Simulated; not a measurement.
# CCH3 on Au(111), hcp start, 2x2 cell: work function, bands and core levels

Wanted: core-level shifts and unfolded surface bands for CCH3 on Au(111), hcp start, 2x2 cell. Spin–orbit coupling is left out of the bands throughout.

Main program and level: unnamed code; DFT, PBE, plane-wave PAW, scalar-relativistic; PAW set soft_1.

### 1. Set-up

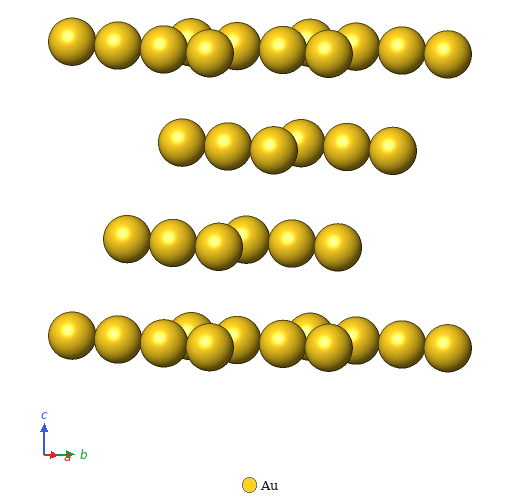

Start, viewed from the side, with the c axis up; gold yellow. 3×2×1 cells are drawn. Some periodic images of atoms are drawn too.

The cell holds 4 atoms: 4 Au. Its edges and angles: a = 2.942 Å, b = 2.942 Å, c = 22.205 Å, α = 90.0°, β = 90.0°, γ = 60.0°. It derives from Au. Vacuum lies along c.

### 2. The clean face

The clean face is the reference for what the added atoms change.

input.yaml reads:

```yaml
crystal:
  lattice:
    - [2.9415642097, 0.0, 0.0]
    - [1.4707821049, 2.5474693325, 0.0]
    - [0.0, 0.0, 22.2053313595]
  atoms:
    - { symbol: Au, position: [0.0, 0.0, 0.662243275] }
    - { symbol: Au, position: [0.666666667, 0.666666667, 0.554081092] }
    - { symbol: Au, position: [0.333333333, 0.333333333, 0.445918908] }
    - { symbol: Au, position: [0.0, 0.0, 0.337756725] }
kpoints:
  mp_grid: { grid: [18, 18, 1] }
scf:
  occupations: { method: fermi_dirac, width: 0.05 }
  n_extra_bands: 12
hamiltonian:
  xc: pbe
  pseudopotentials: { kind: paw, paw: { folder: soft_1 } }
output:
  forces: true
  write_potential: true
  volumetric_format: []
  dos:
    projected: true
    de: 0.05
    e_range: [-30, 12]
    method: { smearing: { sigma: 0.1, scheme: gaussian } }
efield:
  axis: 3
  dipole_correction: true
relax:
  f_tol: 0.03
  max_steps: 50
  constraints: [{ sites: [2, 3] }]
```

Command:

```console
> dft run input.yaml --threads 8 --pin off --max-ram 40960MiB --backend cuda --events-out ev --progress --plain --runs-dir out
```

Numbers of over 12 decimals in the logs are rounded to 6 here.

Output:

```text
The last accepted step is kept in <dir> (removed where the run ends without a failure and the disk answers)
scf.n_extra_bands = 12 over 38 filled bands (N_el = 76.0): the run solves 50 bands
Engine: dft, aarch64-unknown-linux-gnu
Pseudopotentials: kind: paw
Pseudopotential: Au, paw, valence charge 19, recommended cutoff 420 eV (normal), soft_1/Au.paw
Functional definition: PBE
  parameter kappa = 0.804
  parameter beta = 0.066725
  exchange = pbe_x(kappa = kappa, mu = beta*pi^2/3)
  correlation = pbe_c(beta = beta)
[...]
Crystal: 4 atoms, lattice volume = 166.397 Å³
Basis set: ecut = 420 eV, 3207 PW (Γ), exchange–correlation on 40×40×300 points (8 copies of the dense FFT grid, shifted against one another)
Bands: 50, of which v1, the nominal top of the filled ones, is band 38 counted from 1 (37 counted from 0)
Symmetry: 6 space group operations
k-points: 37 of 324 (time reversal used)
Non-local potential: Au, projectors of the file, l = 0: 3, l = 1: 2, l = 2: 2, l = 3: 1
PAW form: soft (Blöchl's): semilocal exchange-correlation on the pseudo side does not see the compensation charge
PAW one-centre angular grid: Au, 590 points (default); XC on 64 Gauss nodes
Initial density: superposition of atomic densities (neutral atoms: chi_scale 0, normalization atom)
Initial wavefunctions: pseudopotential atomic-orbital guess
[...]
Functional: x = pbe(κ = 0.804, μ = 0.219515), c = pbe(β = 0.066725)
SCF iter   1: F=—  HF=-52605.106037 eV  |F-HF|=—  |Δ(HF+E_count)|=         —  Δρ=4.17e-2  dr2=3.61e0  ethr=3.10e-3  p=0.000 e·Å  D=1.78e-13 V/Å  ΔV_dip=-0.00 eV  dr2_dipole=3.05e-8  V_vac-E_F(+/−)=4.33/4.33 eV  ⟨swp⟩=7.5  Hψ=8170  notcnv=0  defer=69
efield: sawtooth ramp at fractional position 0.9500 (placed from the atoms, in the widest stretch of the axis that holds none; the zero of the levels goes with the place), width 0.1000; the density the first Hamiltonian is built on has a dipole p = 0.000 e·Å; the dipole correction subtracts the counter field D = 1.78e-13 V/Å, which shifts the + side's vacuum level by -0.00 eV against the − side's; the planar-averaged density in the ramp window peaks in size at 1.8e-5 e/Å³
preconditioner: auto → LDOS  [metal: Δε(μ)=0.057 eV  Ē_g=10.029 eV  σ=0.050 eV  W_gap=0.28  n_scr=16 (ndim 8)  ℏωp=19.1 eV  f_vac=0.527  D(μ)=1.26/eV (n_scr^D=8)  β→1.0]
SCF iter   2: F=—  HF=-52605.204106 eV  |F-HF|=—  |Δ(HF+E_count)|=   9.81e-2  Δρ=4.53e-2  dr2=3.21e0  ethr=3.10e-3  p=-0.000 e·Å  D=-4.46e-5 V/Å  ΔV_dip=0.00 eV  dr2_dipole=3.98e-7  V_vac-E_F(+/−)=5.77/5.77 eV  ⟨swp⟩=3.1  Hψ=4483  notcnv=0  defer=175
[...]
SCF iter   7: F=-52604.167274 eV  HF=-52604.167275 eV  |F-HF|=1.01e-6  |Δ(HF+E_count)|=   5.58e-6  Δρ=2.46e-5  dr2=2.07e-6  ethr=2.31e-8  p=-0.000 e·Å  D=-1.07e-7 V/Å  ΔV_dip=0.00 eV  dr2_dipole=6.61e-11  V_vac-E_F(+/−)=5.25/5.25 eV  ⟨swp⟩=19.1  Hψ=18644  notcnv=0
SCF 1 converged in 7 iterations: F = -52604.167274 eV  dr2 = 2.07e-6
  greatest PAW one-centre occupation: 1.000 electrons in one spin orbital (limit 2), on the Au atom at site 0 (counted from 0), in its partial waves of l = 0
relax step   1: F+E_penalty+E_count = -52604.16727428 eV  Δ(F+E_penalty+E_count) = +0.000e0 eV  max|allowed force component| = 1.497e-1 eV/Å  Δτ_max = 0.0000 Å  (7 SCF iters, dr2 threshold 2.25e-5 eV, accepted)
[...]
iter 1 solved again at ethr=9.72e-6 eV; its pass at ethr=3.10e-3 eV (dr2=7.39e-3 eV) is discarded
SCF iter   1: F=—  HF=-52604.165601 eV  |F-HF|=—  |Δ(HF+E_count)|=         —  Δρ=1.48e-3  dr2=7.73e-3  ethr=9.72e-6  p=-0.000 e·Å  D=-2.15e-7 V/Å  ΔV_dip=0.00 eV  dr2_dipole=2.31e-3  V_vac-E_F(+/−)=5.26/5.26 eV  ⟨swp⟩=2.6  Hψ=6158  notcnv=0  defer=181
efield: sawtooth ramp at fractional position 0.9500 (handed on by an earlier solve), width 0.1000; the density the first Hamiltonian is built on has a dipole p = -0.000 e·Å; the dipole correction subtracts the counter field D = -2.15e-7 V/Å, which shifts the + side's vacuum level by +0.00 eV against the − side's; the planar-averaged density in the ramp window peaks in size at 1.8e-5 e/Å³
[...]
SCF 2 converged in 5 iterations: F = -52604.166265 eV  dr2 = 1.36e-6
[...]
relax step   2: F+E_penalty+E_count = -52604.16626494 eV  Δ(F+E_penalty+E_count) = +1.009e-3 eV  max|allowed force component| = 1.870e-1 eV/Å  Δτ_max = 0.0552 Å  (5 SCF iters, dr2 threshold 1.40e-6 eV, rejected (line search))
[...]
SCF 3 converged in 6 iterations: F = -52604.168954 eV  dr2 = 3.86e-8
[...]
relax step   3: F+E_penalty+E_count = -52604.16895372 eV  Δ(F+E_penalty+E_count) = -1.679e-3 eV  max|allowed force component| = 3.324e-3 eV/Å  Δτ_max = 0.0228 Å  (6 SCF iters, accepted)
[...]
SCF converged after 6 iterations
Free energy (F): -52604.168954 eV
Harris-Foulkes:  -52604.168954 eV  (|F-HF|=2.00e-8)
Internal energy: -52604.153168 eV  (E = F + TS)
E sigma→0 (E₀):  -52604.161061 eV
Entropy (-TS):   -0.015786 eV (-3.947 meV/atom)
Fermi energy:    5.217616 eV
Dipole field:    D = -0.000554 V/Å  (p = -0.000509 e·Å, saw-weighted, corrected)
Work function:   Φ+ = 5.2625 eV   Φ− = 5.2502 eV
Levels:          The Fermi level and band energies are counted from a zero that moves with the ramp; work functions are not
--- Per-component energies (eV) ---
  E_band       = -1959.006671
  E_kinetic    = 2308.303215
  E_local      = -93278.538176  (includes V_loc(G=0)·N_el)
  E_nonlocal   = 392.822296
  E_hartree    = 45623.164731
  E_xc         = -858.034189
  E_vxc        = -1041.376298  (∫ρ·V_xc dr)
  E_paw        = -38927.319336  (= ΣΔE_a)
  E_vpaw       = -1586.523956  (= ΣTr[D̂ρ^β])
  E_aug_tail   = 0.006583  (compensation charges beyond the density's cutoff)
  E_efield     = 0.000000  (sawtooth field / dipole correction)
  E_vefield    = -0.000246  (∫n·V_field dr)
  E_ewald      = 32135.441709
  E_smearing   = -0.015786  (= −TS)
  E_closure    = 0.000000  (closes the sum)
  Σ components = -52604.168954   (vs F -52604.168954, Δ=0.00e0)
--- Forces (eV/Å), atoms counted from 1 ---
  atom   1  Au     0.00000000     0.00000000     0.00332441
  atom   2  Au     0.00000000     0.00000000     0.00056886
  atom   3  Au     0.00000000    -0.00000000     0.06458501
  atom   4  Au    -0.00000000    -0.00000000    -0.06846751
  max |Σ_I F_I| component: 1.08e-5 eV/Å
--- Band table (eV; the first three rows and the last of 37) ---
  k-point 0: bands = [... 34 lower, 2.5769, 3.0565, 3.0565, 3.3588, 3.3588, 4.2069, 5.6190, 9.8244, ... 8 higher]
  k-point 1: bands = [... 34 lower, 2.6524, 2.9281, 3.0547, 3.2584, 3.3622, 4.3918, 5.8780, 9.8721, ... 8 higher]
  k-point 2: bands = [... 34 lower, 2.5873, 2.7363, 3.0493, 3.2605, 3.3714, 4.7884, 6.5041, 10.0173, ... 8 higher]
  k-point 36: bands = [... 34 lower, 3.2227, 3.2244, 8.0187, 8.0225, 8.0640, 8.6475, 10.0054, 10.0102, ... 8 higher]
--- Relaxed structure (3 steps of the walk, 2 accepted, 0 SCFs on fresh bases) ---
  F+E_penalty+E_count = -52604.16895372 eV   max|allowed force component| = 3.324e-3 eV/Å
  atoms:
    - { symbol: Au, position: [0, 0, 0.662214] }
    - { symbol: Au, position: [0.666667, 0.666667, 0.553056] }
    - { symbol: Au, position: [0.333333, 0.333333, 0.445918908] }
    - { symbol: Au, position: [0.0, 0.0, 0.337757] }
```

Run time: 3.3 s. Hardware: 1 × NVIDIA GB200 with 8 threads of Arm Neoverse V2, shared host; peak memory 1.2 GiB.

Relaxation path:

```csv
step,energy less that of the first step (eV),largest force component (eV/Å)
1,0.0000,0.1497
2,0.0010,0.1870
3,-0.0017,0.0033
```

Relaxation step 2 was tried and not accepted.

Forces are held to the 6 operations that the run works with; a distortion that breaks them can't arise in this run.

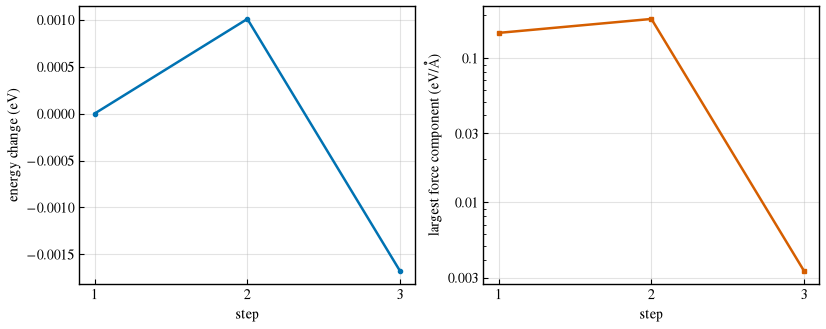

Energy and largest force along the relaxation.

The atoms that moved most (Å):

```csv
atom,dx,dy,dz,length
Au2,0.000,0.000,-0.023,0.023
```

Final coordinates:

```cif
data_structure
_symmetry_space_group_name_H-M 'P 1'
_symmetry_Int_Tables_number 1
_cell_length_a 2.9416
_cell_length_b 2.9416
_cell_length_c 22.2053
_cell_angle_alpha 90.000
_cell_angle_beta 90.000
_cell_angle_gamma 60.000
_cell_volume 166.40
loop_
_atom_site_label
_atom_site_type_symbol
_atom_site_fract_x
_atom_site_fract_y
_atom_site_fract_z
_atom_site_occupancy
Au1 Au 0.00000 0.00000 0.66221 1
Au2 Au 0.66667 0.66667 0.55306 1
Au3 Au 0.33333 0.33333 0.44592 1
Au4 Au 0.00000 0.00000 0.33776 1
```

Numbers from this step:

* free energy: -52604.1690 eV
* energy at zero smearing: -52604.1611 eV
* smearing term TS: 0.01579 eV
* Fermi energy: 5.218 eV
* symmetry operations: 6
* zero of energy: Fermi level
* share of occupied states in no projected shell: 0.0117 of the occupied states in the window
* DOS at the Fermi level: 2.047 states/eV/cell
* work function, upper face: 5.263 eV
* work function, lower face: 5.250 eV

The planar mean, electrostatic potential oscillates, so the rows of the table below give means over windows of 2 Å about each position, cut where the curve ends. Its maxima inside the range that stand out by 2 % of the span (Å: eV): 8.7: 1.02, 11.1: 0.831, 13.5: 1.18. Its minima: 7.5: -15.4, 9.9: -15.7, 12.3: -15.7, 14.7: -15.4.

From the Fermi level. Table of planar mean, electrostatic potential by z; means over each step:

```csv
z (Å),"planar mean, electrostatic potential (eV)"
0,5.25
2,5.25
4,5.24
6,2.23
8,-7.73
10,-9.19
12,-8.82
14,-6.78
16,0.533
18,5.24
20,5.26
22,5.26
```

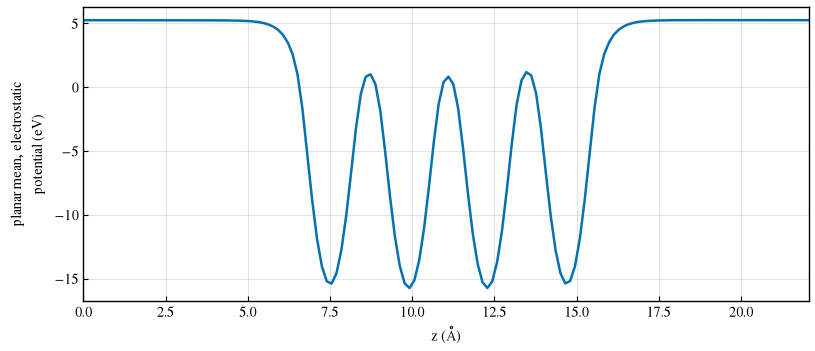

Planar mean, electrostatic potential, plotted against z.

Recipe: projected DOS times atomic cross section and asymmetry factor (unpolarised light, 60° from the beam), occupied states only, Fermi edge at 77 K, a Lorentzian width of 0.1 eV growing by 0.03 eV per eV of binding energy, and a resolution of 0.15 eV. Each atom is damped by exp[−depth/(λ cos θ)], θ = 0° from the normal, λ from the universal curve. Curves are cut 10 eV under the photon energy, above any shell that the free atom's threshold puts out of reach, or at the lower edge of the window: 10.5 eV at 21.2 eV, 10.5 eV at 40.8 eV, 10.5 eV at 1486.7 eV and 10.5 eV at 9251.7 eV. Matrix elements of the solid and inelastic losses aren't modelled, nor non-dipole terms, which matter above 3 keV.

Share of each shell in the spectrum's area (%), by photon energy:

```csv
shell,21.2 eV,40.8 eV,1486.7 eV,9251.7 eV
Au 6s,0.3,0.0,1.3,4.9
Au 5d,99.6,99.9,98.7,95.0
```

Cross sections used, in Mb an electron:

```csv
shell,21.2 eV,40.8 eV,1486.7 eV,9251.7 eV
Au 6s,0.081,0.013,2.8e-4,1.1e-5
Au 5d,3.0,3.4,0.0024,2.6e-5
```

At the Fermi level the DOS is 2.05 states/eV a cell.

(Part 1 of 3 ends here.)

[Logs are printed without paths, hosts, clocks, repeated set-up lines and the standing remarks that a program may print on its own settings, such as how far it seeks lower states.]

[Hosts, paths, dates, database ids (printed as entryN), source tags and the programs' standing remarks are cut or masked in the printed files.]

[Maps of the electrostatic potential energy from the program leave out the sawtooth potential of an applied field or a dipole correction, so their vacuum need not be flat; work functions include it.]
